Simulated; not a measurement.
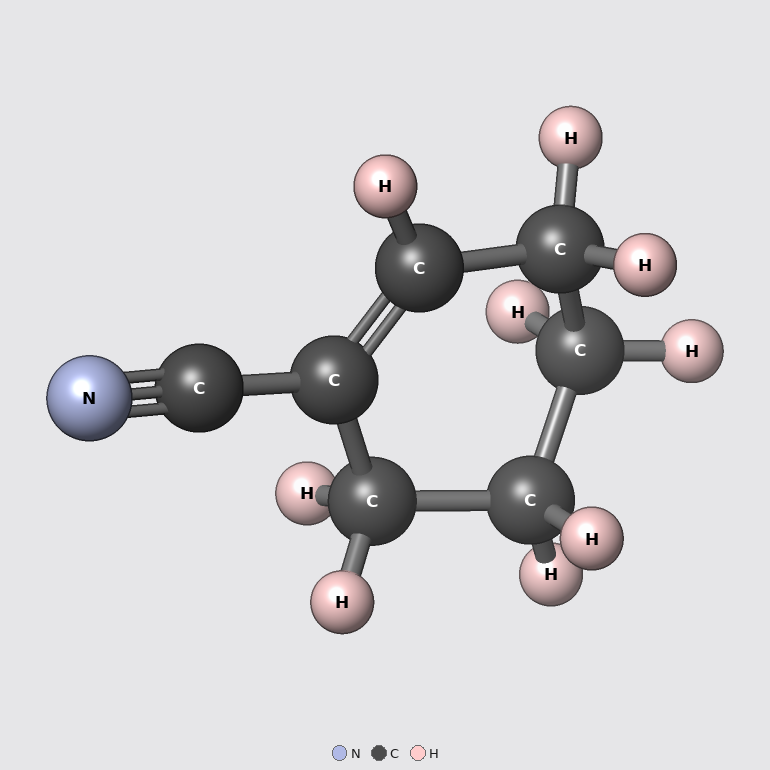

The picture shows the input geometry.

The calculation was set up as follows.

```yaml
crystal:
  periodic: [false, false, false]
  atoms:
    - {symbol: N, position_ang: [2.395304, -2.315094, 1.941471]}
    - {symbol: C, position_ang: [1.726243, -1.601574, 1.331451]}
    - {symbol: C, position_ang: [0.859609, -0.736850, 0.599758]}
    - {symbol: C, position_ang: [1.376057, 0.133419, -0.274319]}
    - {symbol: C, position_ang: [0.547235, 1.097027, -1.052297]}
    - {symbol: C, position_ang: [-0.875745, 1.202071, -0.522489]}
    - {symbol: C, position_ang: [-1.437889, -0.176445, -0.213044]}
    - {symbol: C, position_ang: [-0.616770, -0.869079, 0.863536]}
    - {symbol: H, position_ang: [2.450348, 0.146249, -0.429283]}
    - {symbol: H, position_ang: [0.542909, 0.783755, -2.105344]}
    - {symbol: H, position_ang: [1.037552, 2.076207, -1.045657]}
    - {symbol: H, position_ang: [-1.506909, 1.724923, -1.244964]}
    - {symbol: H, position_ang: [-0.876826, 1.804891, 0.392485]}
    - {symbol: H, position_ang: [-2.480618, -0.107168, 0.105852]}
    - {symbol: H, position_ang: [-1.425416, -0.784820, -1.124365]}
    - {symbol: H, position_ang: [-0.875157, -1.929840, 0.926114]}
    - {symbol: H, position_ang: [-0.839916, -0.447683, 1.851093]}
basis:
  gaussian: {orbitals: "6-31G*"}
hamiltonian: {xc: {name: r2SCAN}}
md: {timestep: 1 fs, n_steps: 50, ensemble: nvt_langevin, temperature: 700, initial_velocities: maxwell_boltzmann, friction: 0.01, seed: 822}
```

Command:

```sh
dft run in.yaml --threads 2 --pin off --events-out ev --progress --plain --max-ram 20480MiB --backend cpu
```

What the program printed (its end):

```
mean field -8888.79662383 eV, -326.6572508829 hartree, gradient 1.3e-5 eV, S^2 0.000000; 1 other end points of the search recorded, 0 dependent functions left out
the calculation of the forces begins
reference -8888.79663183 eV, -326.6572511769 hartree; 29, 29 occupied and 109, 109 virtual orbitals, 1721 factors
md step    50: t =    50.00 fs  T =   662.6 K  F+E_penalty+E_count = -8888.79662383 eV  E_kin = 1.455970 eV  (56 SCF iters)
Total energy: -8888.79663183 eV, -326.6572511769 hartree
Atom 0 at     2.166815    -2.376381     2.244137 Å, force    -1.095463     1.529537    -1.612590 eV/Å
Atom 1 at     1.663780    -1.607559     1.483851 Å, force     2.136796    -1.287113     1.814332 eV/Å
Atom 2 at     0.980579    -0.712687     0.632824 Å, force     0.330406     0.467884    -1.472283 eV/Å
Atom 3 at     1.491571     0.229154    -0.215170 Å, force     0.389124    -0.014300     0.932288 eV/Å
Atom 4 at     0.631099     1.144202    -1.032150 Å, force    -1.075472    -0.249996    -1.004020 eV/Å
Atom 5 at    -0.854101     1.223397    -0.468592 Å, force    -0.305504     0.316986    -0.271365 eV/Å
Atom 6 at    -1.325892    -0.256598    -0.363498 Å, force    -0.912417     1.206391     1.506923 eV/Å
Atom 7 at    -0.483535    -0.978186     0.702536 Å, force    -0.957120     0.199931     1.420639 eV/Å
Atom 8 at     2.544514     0.556998    -0.186238 Å, force    -0.206469    -0.796424     0.024035 eV/Å
Atom 9 at     0.518939     0.749253    -2.149839 Å, force     0.343830     0.725224     2.010586 eV/Å
Atom 10 at     1.202356     2.090998    -1.097380 Å, force    -0.667333    -0.011352    -0.072708 eV/Å
Atom 11 at    -1.495850     1.860510    -1.189508 Å, force     0.815144    -1.049995     1.058625 eV/Å
Atom 12 at    -1.039608     1.628654     0.605199 Å, force     1.003756    -0.128201    -1.695480 eV/Å
Atom 13 at    -2.377623    -0.235721     0.017636 Å, force     0.482766    -0.217823    -0.411229 eV/Å
Atom 14 at    -1.325205    -0.759106    -1.313806 Å, force     0.193180    -0.403094    -0.639457 eV/Å
Atom 15 at    -0.636265    -2.083466     0.676357 Å, force    -0.226967     0.632066     0.192843 eV/Å
Atom 16 at    -0.726613    -0.583346     1.785991 Å, force    -0.248258    -0.919720    -1.781139 eV/Å
Dipole moment:    -0.482121     0.615915    -0.588732 e Å
```

The calculation finished and met its thresholds.

The calculation behind this (17 atoms in its input) took 3.8 min on 2 threads of AMD EPYC 7R13. The host was shared, so the time is rough. The program was a development build.
